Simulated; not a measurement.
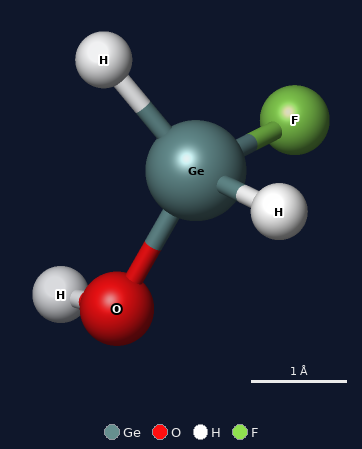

Fig. 1: The structure as given in the input (ball-and-stick view, seen at a tilt). Sticks mark near contacts.

GeH3OF: molecular dynamics (part 1 of 2)

- system: GeH3OF
- method: RKS PBE0-D4/def2-SVP

It belongs to a series of runs on one base structure; here: dynamics from the start.

## Input file
```yaml
crystal:
  periodic: [false, false, false]
  atoms:
    - { symbol: Ge, position_ang: [0.013196, 0.025107, -0.009519] }
    - { symbol: O, position_ang: [0.013963, -0.127145, 1.745536] }
    - { symbol: H, position_ang: [-0.86683, -0.112754, 2.135623] }
    - { symbol: H, position_ang: [1.478269, -0.017058, -0.437746] }
    - { symbol: H, position_ang: [-0.821907, 1.222394, -0.487295] }
    - { symbol: F, position_ang: [-0.78589, -1.378044, -0.661298] }
basis:
  gaussian: { orbitals: def2-SVP }
hamiltonian:
  xc: pbe0
  dispersion: d4
md:
  timestep: 0.5
  n_steps: 150
  ensemble: nve_milne
  temperature: 200.0
  initial_velocities: maxwell_boltzmann
  seed: 561606
  masses: [{ species: H, mass: 2.014 }]
```

Machine: 1 thread of Arm Neoverse V2, 24 GiB of memory available, shared host.

Command:
```bash
dft run input.yaml --threads 1 --pin off --max-ram 2048MiB --backend cpu --events-out ev --progress --plain --runs-dir out
```

## Output
```
Engine: dft, aarch64-unknown-linux-gnu
Functional definition: PBE0
  parameter a = 0.25
  parameter kappa = 0.804
  parameter beta = 0.06672455060314922
  exchange = (1 - a)*pbe_x(kappa = kappa, mu = beta*pi^2/3) + a*exact_x
  correlation = pbe_c(beta = beta)
782 factors; integrals over basis functions are off by at most 3.5e-4 eV
mean field evaluation 1: about -61304.5615 eV, gradient 5.5e1 eV
mean field evaluation 2: about -61294.4310 eV, gradient 9.3e1 eV
mean field evaluation 4: about -61309.4822 eV, gradient 4.7e0 eV
mean field evaluation 8: about -61309.5273 eV, gradient 6.2e-2 eV
mean field -61309.52726223 eV, -2253.0835697967 hartree, gradient 2.4e-5 eV, S^2 0.000000; 0 other end points of the search recorded, 0 dependent functions left out
the calculation of the forces begins
reference -61309.52728374 eV, -2253.0835705872 hartree; 26, 26 occupied and 49, 49 virtual orbitals, 782 factors
md step     0: t =     0.00 fs  T =   200.0 K  F+E_penalty+E_count = -61309.59039537 eV  E_kin = 0.103408 eV  conserved = -61309.48698737 eV  (25 SCF iters)
these checks for a lower state are left out or cut short: starts, cluster_reference, orbital_swaps, neighbouring_geometries, increment
782 factors; integrals over basis functions are off by at most 3.5e-4 eV
mean field evaluation 16: about -61309.5130 eV, gradient 6.7e-1 eV
mean field -61309.52430632 eV, -2253.0834611690 hartree, gradient 1.1e-5 eV, S^2 0.000000; 0 other end points of the search recorded, 0 dependent functions left out
the calculation of the forces begins
reference -61309.52432783 eV, -2253.0834619597 hartree; 26, 26 occupied and 49, 49 virtual orbitals, 782 factors
md step     1: t =     0.50 fs  T =   194.3 K  F+E_penalty+E_count = -61309.58744984 eV  E_kin = 0.100484 eV  conserved = -61309.48696598 eV  (28 SCF iters)
[... from here on the SCF iterations and repeated set-up lines of each step are left out, up to the last step ...]
md step     2: t =     1.00 fs  T =   178.6 K  F+E_penalty+E_count = -61309.57931260 eV  E_kin = 0.092340 eV  conserved = -61309.48697247 eV  (28 SCF iters)
md step     3: t =     1.50 fs  T =   156.6 K  F+E_penalty+E_count = -61309.56796717 eV  E_kin = 0.080965 eV  conserved = -61309.48700247 eV  (28 SCF iters)
md step     4: t =     2.00 fs  T =   134.3 K  F+E_penalty+E_count = -61309.55643667 eV  E_kin = 0.069451 eV  conserved = -61309.48698537 eV  (29 SCF iters)
md step     5: t =     2.50 fs  T =   117.7 K  F+E_penalty+E_count = -61309.54785805 eV  E_kin = 0.060874 eV  conserved = -61309.48698378 eV  (23 SCF iters)
md step     6: t =     3.00 fs  T =   110.9 K  F+E_penalty+E_count = -61309.54433128 eV  E_kin = 0.057341 eV  conserved = -61309.48699041 eV  (22 SCF iters)
md step     7: t =     3.50 fs  T =   114.3 K  F+E_penalty+E_count = -61309.54606795 eV  E_kin = 0.059075 eV  conserved = -61309.48699286 eV  (21 SCF iters)
md step     8: t =     4.00 fs  T =   124.6 K  F+E_penalty+E_count = -61309.55140017 eV  E_kin = 0.064407 eV  conserved = -61309.48699295 eV  (30 SCF iters)
md step     9: t =     4.50 fs  T =   136.4 K  F+E_penalty+E_count = -61309.55748890 eV  E_kin = 0.070520 eV  conserved = -61309.48696864 eV  (29 SCF iters)
md step    10: t =     5.00 fs  T =   144.0 K  F+E_penalty+E_count = -61309.56142951 eV  E_kin = 0.074439 eV  conserved = -61309.48699064 eV  (29 SCF iters)
md step    11: t =     5.50 fs  T =   143.7 K  F+E_penalty+E_count = -61309.56127394 eV  E_kin = 0.074281 eV  conserved = -61309.48699311 eV  (29 SCF iters)
md step    12: t =     6.00 fs  T =   134.5 K  F+E_penalty+E_count = -61309.55649099 eV  E_kin = 0.069531 eV  conserved = -61309.48695970 eV  (29 SCF iters)
md step    13: t =     6.50 fs  T =   117.8 K  F+E_penalty+E_count = -61309.54792192 eV  E_kin = 0.060933 eV  conserved = -61309.48698891 eV  (29 SCF iters)
md step    14: t =     7.00 fs  T =    97.4 K  F+E_penalty+E_count = -61309.53735155 eV  E_kin = 0.050360 eV  conserved = -61309.48699187 eV  (29 SCF iters)
md step    15: t =     7.50 fs  T =    77.3 K  F+E_penalty+E_count = -61309.52693515 eV  E_kin = 0.039967 eV  conserved = -61309.48696842 eV  (23 SCF iters)
md step    16: t =     8.00 fs  T =    61.3 K  F+E_penalty+E_count = -61309.51869598 eV  E_kin = 0.031711 eV  conserved = -61309.48698480 eV  (22 SCF iters)
md step    17: t =     8.50 fs  T =    52.4 K  F+E_penalty+E_count = -61309.51408617 eV  E_kin = 0.027101 eV  conserved = -61309.48698543 eV  (22 SCF iters)
md step    18: t =     9.00 fs  T =    51.8 K  F+E_penalty+E_count = -61309.51374857 eV  E_kin = 0.026766 eV  conserved = -61309.48698284 eV  (22 SCF iters)
md step    19: t =     9.50 fs  T =    58.9 K  F+E_penalty+E_count = -61309.51744170 eV  E_kin = 0.030464 eV  conserved = -61309.48697775 eV  (25 SCF iters)
md step    20: t =    10.00 fs  T =    71.7 K  F+E_penalty+E_count = -61309.52402680 eV  E_kin = 0.037050 eV  conserved = -61309.48697729 eV  (23 SCF iters)
md step    21: t =    10.50 fs  T =    86.4 K  F+E_penalty+E_count = -61309.53167183 eV  E_kin = 0.044675 eV  conserved = -61309.48699680 eV  (29 SCF iters)
md step    22: t =    11.00 fs  T =    99.1 K  F+E_penalty+E_count = -61309.53819185 eV  E_kin = 0.051220 eV  conserved = -61309.48697193 eV  (30 SCF iters)
md step    23: t =    11.50 fs  T =   105.4 K  F+E_penalty+E_count = -61309.54148644 eV  E_kin = 0.054514 eV  conserved = -61309.48697202 eV  (29 SCF iters)
md step    24: t =    12.00 fs  T =   102.8 K  F+E_penalty+E_count = -61309.54013226 eV  E_kin = 0.053129 eV  conserved = -61309.48700346 eV  (29 SCF iters)
md step    25: t =    12.50 fs  T =    90.8 K  F+E_penalty+E_count = -61309.53391127 eV  E_kin = 0.046938 eV  conserved = -61309.48697301 eV  (29 SCF iters)
md step    26: t =    13.00 fs  T =    71.8 K  F+E_penalty+E_count = -61309.52410975 eV  E_kin = 0.037134 eV  conserved = -61309.48697576 eV  (29 SCF iters)
md step    27: t =    13.50 fs  T =    51.0 K  F+E_penalty+E_count = -61309.51336233 eV  E_kin = 0.026361 eV  conserved = -61309.48700134 eV  (30 SCF iters)
md step    28: t =    14.00 fs  T =    34.6 K  F+E_penalty+E_count = -61309.50489283 eV  E_kin = 0.017908 eV  conserved = -61309.48698516 eV  (21 SCF iters)
md step    29: t =    14.50 fs  T =    27.9 K  F+E_penalty+E_count = -61309.50143652 eV  E_kin = 0.014449 eV  conserved = -61309.48698702 eV  (19 SCF iters)
md step    30: t =    15.00 fs  T =    33.2 K  F+E_penalty+E_count = -61309.50417059 eV  E_kin = 0.017183 eV  conserved = -61309.48698712 eV  (23 SCF iters)
md step    31: t =    15.50 fs  T =    48.8 K  F+E_penalty+E_count = -61309.51222733 eV  E_kin = 0.025232 eV  conserved = -61309.48699492 eV  (22 SCF iters)
md step    32: t =    16.00 fs  T =    69.9 K  F+E_penalty+E_count = -61309.52312768 eV  E_kin = 0.036137 eV  conserved = -61309.48699032 eV  (29 SCF iters)
md step    33: t =    16.50 fs  T =    90.5 K  F+E_penalty+E_count = -61309.53374562 eV  E_kin = 0.046780 eV  conserved = -61309.48696580 eV  (30 SCF iters)
md step    34: t =    17.00 fs  T =   105.3 K  F+E_penalty+E_count = -61309.54142324 eV  E_kin = 0.054429 eV  conserved = -61309.48699467 eV  (29 SCF iters)
md step    35: t =    17.50 fs  T =   111.7 K  F+E_penalty+E_count = -61309.54475797 eV  E_kin = 0.057769 eV  conserved = -61309.48698849 eV  (30 SCF iters)
md step    36: t =    18.00 fs  T =   109.9 K  F+E_penalty+E_count = -61309.54378343 eV  E_kin = 0.056823 eV  conserved = -61309.48696058 eV  (29 SCF iters)
md step    37: t =    18.50 fs  T =   102.0 K  F+E_penalty+E_count = -61309.53972301 eV  E_kin = 0.052731 eV  conserved = -61309.48699251 eV  (30 SCF iters)
md step    38: t =    19.00 fs  T =    91.8 K  F+E_penalty+E_count = -61309.53446137 eV  E_kin = 0.047474 eV  conserved = -61309.48698761 eV  (25 SCF iters)
md step    39: t =    19.50 fs  T =    83.2 K  F+E_penalty+E_count = -61309.52999626 eV  E_kin = 0.043026 eV  conserved = -61309.48697075 eV  (22 SCF iters)
md step    40: t =    20.00 fs  T =    79.3 K  F+E_penalty+E_count = -61309.52800022 eV  E_kin = 0.041015 eV  conserved = -61309.48698495 eV  (22 SCF iters)
md step    41: t =    20.50 fs  T =    82.2 K  F+E_penalty+E_count = -61309.52946176 eV  E_kin = 0.042478 eV  conserved = -61309.48698354 eV  (22 SCF iters)
md step    42: t =    21.00 fs  T =    92.0 K  F+E_penalty+E_count = -61309.53454099 eV  E_kin = 0.047556 eV  conserved = -61309.48698545 eV  (22 SCF iters)
md step    43: t =    21.50 fs  T =   107.5 K  F+E_penalty+E_count = -61309.54255305 eV  E_kin = 0.055578 eV  conserved = -61309.48697470 eV  (23 SCF iters)
md step    44: t =    22.00 fs  T =   125.8 K  F+E_penalty+E_count = -61309.55202223 eV  E_kin = 0.065043 eV  conserved = -61309.48697890 eV  (28 SCF iters)
md step    45: t =    22.50 fs  T =   143.0 K  F+E_penalty+E_count = -61309.56095725 eV  E_kin = 0.073959 eV  conserved = -61309.48699829 eV  (28 SCF iters)
md step    46: t =    23.00 fs  T =   155.3 K  F+E_penalty+E_count = -61309.56723832 eV  E_kin = 0.080271 eV  conserved = -61309.48696725 eV  (28 SCF iters)
md step    47: t =    23.50 fs  T =   158.8 K  F+E_penalty+E_count = -61309.56910280 eV  E_kin = 0.082126 eV  conserved = -61309.48697642 eV  (28 SCF iters)
md step    48: t =    24.00 fs  T =   152.3 K  F+E_penalty+E_count = -61309.56572770 eV  E_kin = 0.078724 eV  conserved = -61309.48700350 eV  (28 SCF iters)
md step    49: t =    24.50 fs  T =   136.7 K  F+E_penalty+E_count = -61309.55764984 eV  E_kin = 0.070680 eV  conserved = -61309.48697015 eV  (28 SCF iters)
md step    50: t =    25.00 fs  T =   115.8 K  F+E_penalty+E_count = -61309.54686985 eV  E_kin = 0.059889 eV  conserved = -61309.48698103 eV  (28 SCF iters)
md step    51: t =    25.50 fs  T =    95.6 K  F+E_penalty+E_count = -61309.53641573 eV  E_kin = 0.049415 eV  conserved = -61309.48700031 eV  (23 SCF iters)
md step    52: t =    26.00 fs  T =    82.0 K  F+E_penalty+E_count = -61309.52937280 eV  E_kin = 0.042387 eV  conserved = -61309.48698549 eV  (22 SCF iters)
md step    53: t =    26.50 fs  T =    78.9 K  F+E_penalty+E_count = -61309.52779719 eV  E_kin = 0.040809 eV  conserved = -61309.48698806 eV  (21 SCF iters)
md step    54: t =    27.00 fs  T =    86.8 K  F+E_penalty+E_count = -61309.53187467 eV  E_kin = 0.044890 eV  conserved = -61309.48698465 eV  (22 SCF iters)
md step    55: t =    27.50 fs  T =   102.2 K  F+E_penalty+E_count = -61309.53985399 eV  E_kin = 0.052857 eV  conserved = -61309.48699680 eV  (21 SCF iters)
md step    56: t =    28.00 fs  T =   119.6 K  F+E_penalty+E_count = -61309.54882099 eV  E_kin = 0.061835 eV  conserved = -61309.48698583 eV  (29 SCF iters)
md step    57: t =    28.50 fs  T =   133.1 K  F+E_penalty+E_count = -61309.55577206 eV  E_kin = 0.068807 eV  conserved = -61309.48696497 eV  (28 SCF iters)
md step    58: t =    29.00 fs  T =   138.5 K  F+E_penalty+E_count = -61309.55861097 eV  E_kin = 0.071613 eV  conserved = -61309.48699779 eV  (25 SCF iters)
md step    59: t =    29.50 fs  T =   134.8 K  F+E_penalty+E_count = -61309.55666399 eV  E_kin = 0.069681 eV  conserved = -61309.48698325 eV  (28 SCF iters)
md step    60: t =    30.00 fs  T =   123.1 K  F+E_penalty+E_count = -61309.55062300 eV  E_kin = 0.063661 eV  conserved = -61309.48696246 eV  (28 SCF iters)
md step    61: t =    30.50 fs  T =   106.7 K  F+E_penalty+E_count = -61309.54215690 eV  E_kin = 0.055162 eV  conserved = -61309.48699463 eV  (29 SCF iters)
md step    62: t =    31.00 fs  T =    89.6 K  F+E_penalty+E_count = -61309.53333587 eV  E_kin = 0.046352 eV  conserved = -61309.48698365 eV  (23 SCF iters)
md step    63: t =    31.50 fs  T =    75.7 K  F+E_penalty+E_count = -61309.52612817 eV  E_kin = 0.039156 eV  conserved = -61309.48697246 eV  (22 SCF iters)
md step    64: t =    32.00 fs  T =    67.7 K  F+E_penalty+E_count = -61309.52201349 eV  E_kin = 0.035029 eV  conserved = -61309.48698412 eV  (23 SCF iters)
md step    65: t =    32.50 fs  T =    67.1 K  F+E_penalty+E_count = -61309.52169117 eV  E_kin = 0.034708 eV  conserved = -61309.48698296 eV  (22 SCF iters)
md step    66: t =    33.00 fs  T =    73.5 K  F+E_penalty+E_count = -61309.52500809 eV  E_kin = 0.038022 eV  conserved = -61309.48698605 eV  (23 SCF iters)
md step    67: t =    33.50 fs  T =    85.1 K  F+E_penalty+E_count = -61309.53098593 eV  E_kin = 0.044014 eV  conserved = -61309.48697173 eV  (22 SCF iters)
md step    68: t =    34.00 fs  T =    98.6 K  F+E_penalty+E_count = -61309.53794183 eV  E_kin = 0.050960 eV  conserved = -61309.48698204 eV  (29 SCF iters)
md step    69: t =    34.50 fs  T =   109.9 K  F+E_penalty+E_count = -61309.54383192 eV  E_kin = 0.056835 eV  conserved = -61309.48699737 eV  (29 SCF iters)
md step    70: t =    35.00 fs  T =   115.5 K  F+E_penalty+E_count = -61309.54668560 eV  E_kin = 0.059722 eV  conserved = -61309.48696409 eV  (29 SCF iters)
md step    71: t =    35.50 fs  T =   112.5 K  F+E_penalty+E_count = -61309.54513733 eV  E_kin = 0.058155 eV  conserved = -61309.48698228 eV  (28 SCF iters)
md step    72: t =    36.00 fs  T =   100.5 K  F+E_penalty+E_count = -61309.53897282 eV  E_kin = 0.051971 eV  conserved = -61309.48700148 eV  (28 SCF iters)
md step    73: t =    36.50 fs  T =    82.1 K  F+E_penalty+E_count = -61309.52941989 eV  E_kin = 0.042450 eV  conserved = -61309.48696944 eV  (28 SCF iters)
md step    74: t =    37.00 fs  T =    62.0 K  F+E_penalty+E_count = -61309.51903631 eV  E_kin = 0.032050 eV  conserved = -61309.48698622 eV  (29 SCF iters)
md step    75: t =    37.50 fs  T =    46.4 K  F+E_penalty+E_count = -61309.51100518 eV  E_kin = 0.024007 eV  conserved = -61309.48699803 eV  (23 SCF iters)
md step    76: t =    38.00 fs  T =    40.7 K  F+E_penalty+E_count = -61309.50802573 eV  E_kin = 0.021038 eV  conserved = -61309.48698747 eV  (23 SCF iters)
md step    77: t =    38.50 fs  T =    47.0 K  F+E_penalty+E_count = -61309.51130113 eV  E_kin = 0.024313 eV  conserved = -61309.48698794 eV  (19 SCF iters)
md step    78: t =    39.00 fs  T =    63.8 K  F+E_penalty+E_count = -61309.51998890 eV  E_kin = 0.033006 eV  conserved = -61309.48698267 eV  (26 SCF iters)
md step    79: t =    39.50 fs  T =    86.1 K  F+E_penalty+E_count = -61309.53153723 eV  E_kin = 0.044538 eV  conserved = -61309.48699904 eV  (28 SCF iters)
md step    80: t =    40.00 fs  T =   107.8 K  F+E_penalty+E_count = -61309.54270639 eV  E_kin = 0.055726 eV  conserved = -61309.48698057 eV  (28 SCF iters)
md step    81: t =    40.50 fs  T =   123.2 K  F+E_penalty+E_count = -61309.55066405 eV  E_kin = 0.063698 eV  conserved = -61309.48696588 eV  (29 SCF iters)
md step    82: t =    41.00 fs  T =   129.2 K  F+E_penalty+E_count = -61309.55381727 eV  E_kin = 0.066817 eV  conserved = -61309.48700061 eV  (29 SCF iters)
md step    83: t =    41.50 fs  T =   125.9 K  F+E_penalty+E_count = -61309.55207098 eV  E_kin = 0.065093 eV  conserved = -61309.48697829 eV  (29 SCF iters)
md step    84: t =    42.00 fs  T =   115.3 K  F+E_penalty+E_count = -61309.54659035 eV  E_kin = 0.059624 eV  conserved = -61309.48696648 eV  (28 SCF iters)
md step    85: t =    42.50 fs  T =   101.2 K  F+E_penalty+E_count = -61309.53931236 eV  E_kin = 0.052316 eV  conserved = -61309.48699604 eV  (29 SCF iters)
md step    86: t =    43.00 fs  T =    87.8 K  F+E_penalty+E_count = -61309.53235577 eV  E_kin = 0.045374 eV  conserved = -61309.48698133 eV  (22 SCF iters)
md step    87: t =    43.50 fs  T =    78.5 K  F+E_penalty+E_count = -61309.52756400 eV  E_kin = 0.040588 eV  conserved = -61309.48697626 eV  (21 SCF iters)
md step    88: t =    44.00 fs  T =    75.8 K  F+E_penalty+E_count = -61309.52616172 eV  E_kin = 0.039179 eV  conserved = -61309.48698318 eV  (23 SCF iters)
md step    89: t =    44.50 fs  T =    80.3 K  F+E_penalty+E_count = -61309.52851919 eV  E_kin = 0.041535 eV  conserved = -61309.48698393 eV  (22 SCF iters)
md step    90: t =    45.00 fs  T =    91.2 K  F+E_penalty+E_count = -61309.53413633 eV  E_kin = 0.047149 eV  conserved = -61309.48698758 eV  (23 SCF iters)
md step    91: t =    45.50 fs  T =   105.9 K  F+E_penalty+E_count = -61309.54171109 eV  E_kin = 0.054742 eV  conserved = -61309.48696933 eV  (24 SCF iters)
md step    92: t =    46.00 fs  T =   120.6 K  F+E_penalty+E_count = -61309.54933432 eV  E_kin = 0.062348 eV  conserved = -61309.48698651 eV  (29 SCF iters)
md step    93: t =    46.50 fs  T =   131.3 K  F+E_penalty+E_count = -61309.55490531 eV  E_kin = 0.067909 eV  conserved = -61309.48699612 eV  (28 SCF iters)
md step    94: t =    47.00 fs  T =   134.7 K  F+E_penalty+E_count = -61309.55662550 eV  E_kin = 0.069663 eV  conserved = -61309.48696208 eV  (29 SCF iters)
md step    95: t =    47.50 fs  T =   128.8 K  F+E_penalty+E_count = -61309.55356329 eV  E_kin = 0.066575 eV  conserved = -61309.48698803 eV  (28 SCF iters)
md step    96: t =    48.00 fs  T =   114.4 K  F+E_penalty+E_count = -61309.54612849 eV  E_kin = 0.059130 eV  conserved = -61309.48699893 eV  (29 SCF iters)
md step    97: t =    48.50 fs  T =    95.2 K  F+E_penalty+E_count = -61309.53617975 eV  E_kin = 0.049209 eV  conserved = -61309.48697029 eV  (29 SCF iters)
md step    98: t =    49.00 fs  T =    76.7 K  F+E_penalty+E_count = -61309.52664808 eV  E_kin = 0.039658 eV  conserved = -61309.48699028 eV  (25 SCF iters)
md step    99: t =    49.50 fs  T =    64.9 K  F+E_penalty+E_count = -61309.52057634 eV  E_kin = 0.033581 eV  conserved = -61309.48699554 eV  (22 SCF iters)
md step   100: t =    50.00 fs  T =    63.8 K  F+E_penalty+E_count = -61309.51997156 eV  E_kin = 0.032982 eV  conserved = -61309.48698980 eV  (22 SCF iters)
md step   101: t =    50.50 fs  T =    73.5 K  F+E_penalty+E_count = -61309.52501227 eV  E_kin = 0.038026 eV  conserved = -61309.48698604 eV  (22 SCF iters)
md step   102: t =    51.00 fs  T =    90.8 K  F+E_penalty+E_count = -61309.53390934 eV  E_kin = 0.046928 eV  conserved = -61309.48698105 eV  (23 SCF iters)
md step   103: t =    51.50 fs  T =   109.6 K  F+E_penalty+E_count = -61309.54364567 eV  E_kin = 0.056645 eV  conserved = -61309.48700022 eV  (29 SCF iters)
md step   104: t =    52.00 fs  T =   124.1 K  F+E_penalty+E_count = -61309.55113512 eV  E_kin = 0.064160 eV  conserved = -61309.48697487 eV  (28 SCF iters)
md step   105: t =    52.50 fs  T =   130.0 K  F+E_penalty+E_count = -61309.55419864 eV  E_kin = 0.067231 eV  conserved = -61309.48696796 eV  (29 SCF iters)
md step   106: t =    53.00 fs  T =   125.9 K  F+E_penalty+E_count = -61309.55211741 eV  E_kin = 0.065116 eV  conserved = -61309.48700123 eV  (28 SCF iters)
md step   107: t =    53.50 fs  T =   113.4 K  F+E_penalty+E_count = -61309.54559873 eV  E_kin = 0.058625 eV  conserved = -61309.48697387 eV  (29 SCF iters)
md step   108: t =    54.00 fs  T =    95.5 K  F+E_penalty+E_count = -61309.53636822 eV  E_kin = 0.049398 eV  conserved = -61309.48697012 eV  (28 SCF iters)
md step   109: t =    54.50 fs  T =    76.6 K  F+E_penalty+E_count = -61309.52661554 eV  E_kin = 0.039621 eV  conserved = -61309.48699490 eV  (28 SCF iters)
md step   110: t =    55.00 fs  T =    60.8 K  F+E_penalty+E_count = -61309.51843068 eV  E_kin = 0.031451 eV  conserved = -61309.48697951 eV  (23 SCF iters)
md step   111: t =    55.50 fs  T =    51.2 K  F+E_penalty+E_count = -61309.51342625 eV  E_kin = 0.026448 eV  conserved = -61309.48697825 eV  (22 SCF iters)
md step   112: t =    56.00 fs  T =    49.3 K  F+E_penalty+E_count = -61309.51246030 eV  E_kin = 0.025480 eV  conserved = -61309.48698075 eV  (22 SCF iters)
md step   113: t =    56.50 fs  T =    55.1 K  F+E_penalty+E_count = -61309.51548613 eV  E_kin = 0.028500 eV  conserved = -61309.48698619 eV  (23 SCF iters)
md step   114: t =    57.00 fs  T =    67.0 K  F+E_penalty+E_count = -61309.52161400 eV  E_kin = 0.034626 eV  conserved = -61309.48698751 eV  (23 SCF iters)
```

The PBE0-D4/def2-SVP dynamics run behind this (6 atoms in its input) took 5 min of wall time on one thread of Arm Neoverse V2. The machine was shared with other jobs. The program was a development build.
